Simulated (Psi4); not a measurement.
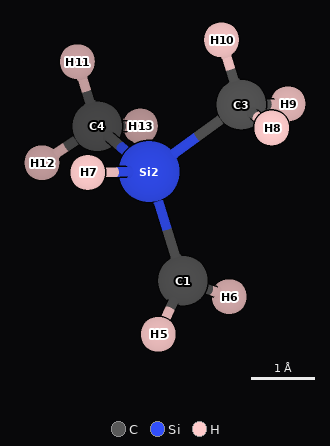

*The structure (ball-and-stick view, seen at a tilt; atoms are numbered from 1 in the order of the input).*

## Single-point calculation of C₃H₉Si

The run: single-point calculation of C₃H₉Si, multiplicity 2, SMILES [CH2][SiH](C)C. Method and program: MP2/6-311+G**, UHF (Psi4 1.11).

The geometry comes from this level: PBE0-D4/def2-TZVP.

## Input file (input.dat)
```
memory 1600 MB

molecule {
  0 2
  C     -1.595500     0.674400    -0.782100
  Si     0.150400     0.172000    -0.448600
  C      0.814200     1.061300     1.063300
  C      0.264600    -1.681200    -0.181700
  H     -1.920800     1.124100    -1.714900
  H     -2.390300     0.537500    -0.053000
  H      0.973000     0.544600    -1.636400
  H      0.795300     2.144500     0.926000
  H      0.215500     0.822600     1.946600
  H      1.846200     0.761600     1.264900
  H      1.297600    -1.978600     0.017900
  H     -0.084000    -2.230100    -1.059200
  H     -0.345800    -1.987400     0.672200
  units angstrom
  symmetry c1
}

set globals {
  basis           6-311+G**
  reference       uhf
  scf_type        df
  num_frozen_docc 8
  level_shift     0.5
}

energy("mp2")
```

Machine: 1 thread of Intel Xeon (Granite Rapids), 128 GiB of memory available, shared host.

Run as:
```bash
psi4 input.dat output.dat -n 1
```

## What the program printed
```
Psi4 1.11 release

   => Loading Basis Set <=

    Name: 6-311+G**
    Role: ORBITAL
    Keyword: BASIS

         ---------------------------------------------------------
                                   SCF
                              UHF Reference
                        1 Threads,   1525 MiB Core
         ---------------------------------------------------------

  ==> Geometry <==

    Molecular point group: c1
    Full point group: C1

    Geometry (in Angstrom), charge = 0, multiplicity = 2:

       Center              X                  Y                   Z               Mass
    ------------   -----------------  -----------------  -----------------  -----------------
         C           -1.573556092806     0.603175139200    -0.631656488022    12.000000000000
         SI           0.172343907194     0.100775139200    -0.298156488022    27.976926534650
         C            0.836143907194     0.990075139200     1.213743511978    12.000000000000
         C            0.286543907194    -1.752424860800    -0.031256488022    12.000000000000
         H           -1.898856092806     1.052875139200    -1.564456488022     1.007825032230
         H           -2.368356092806     0.466275139200     0.097443511978     1.007825032230
         H            0.994943907194     0.473375139200    -1.485956488022     1.007825032230
         H            0.817243907194     2.073275139200     1.076443511978     1.007825032230
         H            0.237443907194     0.751375139200     2.097043511978     1.007825032230
         H            1.868143907194     0.690375139200     1.415343511978     1.007825032230
         H            1.319543907194    -2.049824860800     0.168343511978     1.007825032230
         H           -0.062056092806    -2.301324860800    -0.908756488022     1.007825032230
         H           -0.323856092806    -2.058624860800     0.822643511978     1.007825032230

  Running in c1 symmetry.

  Rotational constants: A =      0.18472  B =      0.18208  C =      0.10908 [cm^-1]
  Rotational constants: A =   5537.91368  B =   5458.59067  C =   3270.06247 [MHz]
  Nuclear repulsion =  166.054028368787073

  Charge       = 0
  Multiplicity = 2
  Electrons    = 41
  Nalpha       = 21
  Nbeta        = 20

  ==> Algorithm <==

  SCF Algorithm Type is DF.
  DIIS enabled.
  MOM disabled.
  Fractional occupation disabled.
  Guess Type is SAD.
  Energy threshold   = 1.00e-08
  Density threshold  = 1.00e-08
  Integral threshold = 1.00e-12

  ==> Primary Basis <==

  Basis Set: 6-311+G**
    Blend: 6-311+G**
    Number of shells: 80
    Number of basis functions: 150
    Number of Cartesian functions: 154
    Spherical Harmonics?: true
    Max angular momentum: 2

   => Loading Basis Set <=

    Name: (6-311+G** AUX)
    Role: JKFIT
    Keyword: DF_BASIS_SCF

  ==> Integral Setup <==

  DFHelper Memory: AOs need 0.129 GiB; user supplied 1.118 GiB.
  SCF_SUBTYPE=INCORE selected. In-core MEM_DF algorithm will be used.
  Using in-core AOs.

  ==> MemDFJK: Density-Fitted J/K Matrices <==

    J tasked:                   Yes
    K tasked:                   Yes
    wK tasked:                   No
    Memory [MiB]:              1144
    Algorithm:                 Core
    Schwarz Cutoff:           1E-12
    Mask sparsity (%):       1.4311
    Fitting Condition:        1E-10

   => Auxiliary Basis Set <=

  Basis Set: (6-311+G** AUX)
    Blend: HEAVY-AUG-CC-PVTZ-JKFIT
    Number of shells: 222
    Number of basis functions: 728
    Number of Cartesian functions: 888
    Spherical Harmonics?: true
    Max angular momentum: 4

  Minimum eigenvalue in the overlap matrix is 3.5383761677E-04.
  Reciprocal condition number of the overlap matrix is 3.6993523283E-05.
    Using symmetric orthogonalization.

  ==> Pre-Iterations <==

  SCF Guess: Superposition of Atomic Densities via on-the-fly atomic UHF (no occupation information).

   -------------------------
    Irrep   Nso     Nmo
   -------------------------
     A        150     150
   -------------------------
    Total     150     150
   -------------------------

  ==> Iterations <==

                           Total Energy        Delta E     RMS |[F,P]|

   @DF-UHF iter SAD:  -406.78907868591574   -4.06789e+02   0.00000e+00
   @DF-UHF iter   1:  -407.60433602873309   -8.15257e-01   3.70769e-03 DIIS/ADIIS
   @DF-UHF iter   2:  -407.76491613713063   -1.60580e-01   1.48896e-03 DIIS/ADIIS
   @DF-UHF iter   3:  -407.79291108391413   -2.79949e-02   3.01668e-04 DIIS/ADIIS
   @DF-UHF iter   4:  -407.79565418468150   -2.74310e-03   7.83364e-05 DIIS
   @DF-UHF iter   5:  -407.79581823794427   -1.64053e-04   3.52043e-05 DIIS
   @DF-UHF iter   6:  -407.79586540634568   -4.71684e-05   1.71100e-05 DIIS
   @DF-UHF iter   7:  -407.79587978807115   -1.43817e-05   5.96832e-06 DIIS
   @DF-UHF iter   8:  -407.79588151009528   -1.72202e-06   1.50789e-06 DIIS
   @DF-UHF iter   9:  -407.79588160781952   -9.77242e-08   4.74200e-07 DIIS
   @DF-UHF iter  10:  -407.79588161741918   -9.59966e-09   1.61044e-07 DIIS
   @DF-UHF iter  11:  -407.79588161858635   -1.16717e-09   6.04913e-08 DIIS
   @DF-UHF iter  12:  -407.79588161874119   -1.54841e-10   2.50502e-08 DIIS
   @DF-UHF iter  13:  -407.79588161876632   -2.51248e-11   9.10779e-09 DIIS
  Energy and wave function converged.

  ==> Post-Iterations <==

   @Spin Contamination Metric:   1.056836908E-02
   @S^2 Expected:                7.500000000E-01
   @S^2 Observed:                7.605683691E-01
   @S   Expected:                5.000000000E-01
   @S   Observed:                5.000000000E-01

    Orbital Energies [Eh]
    ---------------------

    Alpha Occupied:

       1A    -68.757820     2A    -11.224676     3A    -11.199412
       4A    -11.199358     5A     -6.104521     6A     -4.211895
       7A     -4.211438     8A     -4.211150     9A     -0.969874
      10A     -0.924896    11A     -0.924795    12A     -0.654808
      13A     -0.585684    14A     -0.564587    15A     -0.556568
      16A     -0.545127    17A     -0.541945    18A     -0.469658
      19A     -0.452994    20A     -0.442743    21A     -0.370266

    Alpha Virtual:

      22A      0.054603    23A      0.072914    24A      0.075610
      25A      0.080738    26A      0.116654    27A      0.118409
      28A      0.121711    29A      0.126840    30A      0.131573
      31A      0.154215    32A      0.157485    33A      0.160139
      34A      0.169876    35A      0.192257    36A      0.195961
      37A      0.206207    38A      0.230725    39A      0.246371
      40A      0.255736    41A      0.270440    42A      0.284521
      43A      0.300496    44A      0.313715    45A      0.329974
      46A      0.336685    47A      0.356864    48A      0.378283
      49A      0.401638    50A      0.437173    51A      0.468011
      52A      0.474842    53A      0.494751    54A      0.524434
      55A      0.566900    56A      0.603489    57A      0.640782
      58A      0.642133    59A      0.675740    60A      0.677411
      61A      0.695746    62A      0.745626    63A      0.777797
      64A      0.831757    65A      0.841396    66A      0.848154
      67A      0.852549    68A      0.876796    69A      0.893643
      70A      0.899002    71A      0.933578    72A      0.956095
      73A      0.978028    74A      1.011547    75A      1.088778
      76A      1.101574    77A      1.120184    78A      1.130850
      79A      1.131506    80A      1.291012    81A      1.320097
      82A      1.326426    83A      1.392753    84A      1.412102
      85A      1.553399    86A      1.592621    87A      1.628791
      88A      1.634366    89A      1.721732    90A      1.726586
      91A      1.731038    92A      1.757251    93A      1.810588
      94A      1.832757    95A      1.850415    96A      1.862187
      97A      1.870142    98A      1.874007    99A      1.919678
     100A      1.988634   101A      2.012614   102A      2.039672
     103A      2.049734   104A      2.053441   105A      2.055316
     106A      2.113083   107A      2.146794   108A      2.209017
     109A      2.291732   110A      2.355445   111A      2.382700
     112A      2.477822   113A      2.486344   114A      2.496211
     115A      2.536451   116A      2.554364   117A      2.765975
     118A      2.793355   119A      2.797143   120A      2.798214
     121A      2.833087   122A      2.848617   123A      2.894205
     124A      2.894648   125A      2.912840   126A      2.914344
     127A      2.947220   128A      2.953172   129A      2.959920
     130A      3.013382   131A      3.101867   132A      3.165428
     133A      3.173177   134A      3.237348   135A      3.576205
     136A      3.676301   137A      3.689892   138A      4.134575
     139A      4.145068   140A      4.153198   141A      4.173101
     142A      4.177807   143A      6.256799   144A     12.366678
     145A     12.400905   146A     12.430948   147A     24.979078
     148A     25.107488   149A     25.121383   150A    144.021884

    Beta Occupied:

       1A    -68.758575     2A    -11.203191     3A    -11.198647
       4A    -11.198514     5A     -6.105539     6A     -4.213162
       7A     -4.212387     8A     -4.212191     9A     -0.957572
      10A     -0.922642    11A     -0.847859    12A     -0.650108
      13A     -0.576800    14A     -0.563112    15A     -0.550042
      16A     -0.541521    17A     -0.541031    18A     -0.450253
      19A     -0.439274    20A     -0.434379

    Beta Virtual:

      21A      0.055479    22A      0.056747    23A      0.074050
      24A      0.080989    25A      0.097748    26A      0.117274
      27A      0.119800    28A      0.122363    29A      0.127463
      30A      0.141257    31A      0.155122    32A      0.160399
      33A      0.160635    34A      0.183962    35A      0.197259
      36A      0.201930    37A      0.214740    38A      0.231509
      39A      0.249428    40A      0.273972    41A      0.278474
      42A      0.288037    43A      0.314705    44A      0.322897
      45A      0.333168    46A      0.340246    47A      0.362100
      48A      0.379498    49A      0.402690    50A      0.440075
      51A      0.470578    52A      0.475716    53A      0.497910
      54A      0.540329    55A      0.567931    56A      0.616508
      57A      0.643193    58A      0.644060    59A      0.680344
      60A      0.680947    61A      0.700586    62A      0.749463
      63A      0.841660    64A      0.842221    65A      0.846711
      66A      0.858084    67A      0.871358    68A      0.885846
      69A      0.899857    70A      0.909471    71A      0.936107
      72A      0.957532    73A      0.982444    74A      1.037730
      75A      1.091422    76A      1.108131    77A      1.124333
      78A      1.133065    79A      1.139335    80A      1.312261
      81A      1.324050    82A      1.363097    83A      1.393536
      84A      1.413361    85A      1.580513    86A      1.594014
      87A      1.629020    88A      1.646945    89A      1.724556
      90A      1.726760    91A      1.749600    92A      1.764430
      93A      1.818021    94A      1.833535    95A      1.851035
      96A      1.867452    97A      1.871460    98A      1.874942
      99A      1.932681   100A      1.991523   101A      2.014482
     102A      2.045488   103A      2.050747   104A      2.056109
     105A      2.074695   106A      2.125504   107A      2.173708
     108A      2.242887   109A      2.292348   110A      2.358537
     111A      2.382975   112A      2.481980   113A      2.487645
     114A      2.496908   115A      2.537384   116A      2.555412
     117A      2.766383   118A      2.793749   119A      2.797546
     120A      2.799798   121A      2.835366   122A      2.848524
     123A      2.895188   124A      2.896222   125A      2.914529
     126A      2.917759   127A      2.950060   128A      2.955243
     129A      2.959989   130A      3.017095   131A      3.102840
     132A      3.165890   133A      3.216958   134A      3.268059
     135A      3.580171   136A      3.678397   137A      3.704377
     138A      4.145424   139A      4.152536   140A      4.153633
     141A      4.173833   142A      4.179141   143A      6.256118
     144A     12.366268   145A     12.400429   146A     12.429819
     147A     24.993669   148A     25.108129   149A     25.122038
     150A    144.021303

    Final Occupation by Irrep:
              A
    DOCC [    20 ]
    SOCC [     1 ]
    NA   [    21 ]
    NB   [    20 ]

  @DF-UHF Final Energy:  -407.79588161876632

   => Energetics <=

    Nuclear Repulsion Energy =            166.0540283687870726
    One-Electron Energy =                -889.9988104790273837
    Two-Electron Energy =                 316.1489004914740235
    Total Energy =                       -407.7958816187663160

  UHF NO Occupations:
  HONO-2 :   19  A 1.9991725
  HONO-1 :   20  A 1.9965091
  HONO-0 :   21  A 1.0000000
  LUNO+0 :   22  A 0.0034909
  LUNO+1 :   23  A 0.0008275
  LUNO+2 :   24  A 0.0006796
  LUNO+3 :   25  A 0.0002522

Computation Completed

Properties will be evaluated at   0.000000,   0.000000,   0.000000 [a0]

Properties computed using the SCF density matrix

 Multipole Moments:

 ------------------------------------------------------------------------------------
     Multipole            Electronic (a.u.)      Nuclear  (a.u.)        Total (a.u.)
 ------------------------------------------------------------------------------------

 L = 1.  Multiply by 2.5417464519 to convert [e a0] to [Debye]
 Dipole X            :         -0.6676471            0.5514225           -0.1162247
 Dipole Y            :          0.7960561           -0.8436102           -0.0475541
 Dipole Z            :         -1.4491244            1.6041583            0.1550339
 Magnitude           :                                                    0.1995121

 ------------------------------------------------------------------------------------

	total time  =          4 seconds =       0.07 minutes

  //>>>>>>>>>>>>>>>>>>>>>>>>>>>>>>>>>>>//
  //               DFMP2               //
  //<<<<<<<<<<<<<<<<<<<<<<<<<<<<<<<<<<<//

   => Loading Basis Set <=

    Name: (6-311+G** AUX)
    Role: RIFIT
    Keyword: DF_BASIS_MP2

	 --------------------------------------------------------
	                          DF-MP2
	      2nd-Order Density-Fitted Moller-Plesset Theory
	              UMP2 Wavefunction,   1 Threads

	 --------------------------------------------------------

	 --------------------------------------------------------
	                 NBF =   150, NAUX =   735
	 --------------------------------------------------------
	   CLASS    FOCC     OCC    AOCC    AVIR     VIR    FVIR
	   ALPHA       8      21      13     129     129       0
	    BETA       8      20      12     130     130       0
	 --------------------------------------------------------

	-----------------------------------------------------------
	 ==================> DF-MP2 Energies <====================
	-----------------------------------------------------------
	 Reference Energy          =    -407.7958816187663160 [Eh]
	 Singles Energy            =      -0.0000000000000000 [Eh]
	 Same-Spin Energy          =      -0.1145649937515825 [Eh]
	 Opposite-Spin Energy      =      -0.4236172648962946 [Eh]
	 Correlation Energy        =      -0.5381822586478771 [Eh]
	 Total Energy              =    -408.3340638774141667 [Eh]
	-----------------------------------------------------------
	 ================> DF-SCS-MP2 Energies <==================
	-----------------------------------------------------------
	 SCS Same-Spin Scale       =       0.3333333333333333 [-]
	 SCS Opposite-Spin Scale   =       1.2000000000000000 [-]
	 SCS Same-Spin Energy      =      -0.0381883312505275 [Eh]
	 SCS Opposite-Spin Energy  =      -0.5083407178755535 [Eh]
	 SCS Correlation Energy    =      -0.5465290491260809 [Eh]
	 SCS Total Energy          =    -408.3424106678924090 [Eh]
	-----------------------------------------------------------

	total time  =          0 seconds =       0.00 minutes

    Psi4 run time: 0:00:04.05
```

## Summary

| quantity | value |
| --- | --- |
| outcome | converged |
| total energy | −408.334064 hartree |
| SCF energy | −407.795882 hartree |
| MP2 energy | −408.334064 hartree |
| correlation energy | −0.538182 hartree |
| basis functions | 150 |
| ⟨S²⟩ | 0.761 |
| wall time | 5.4 s |
| peak memory | 0.35 GiB |
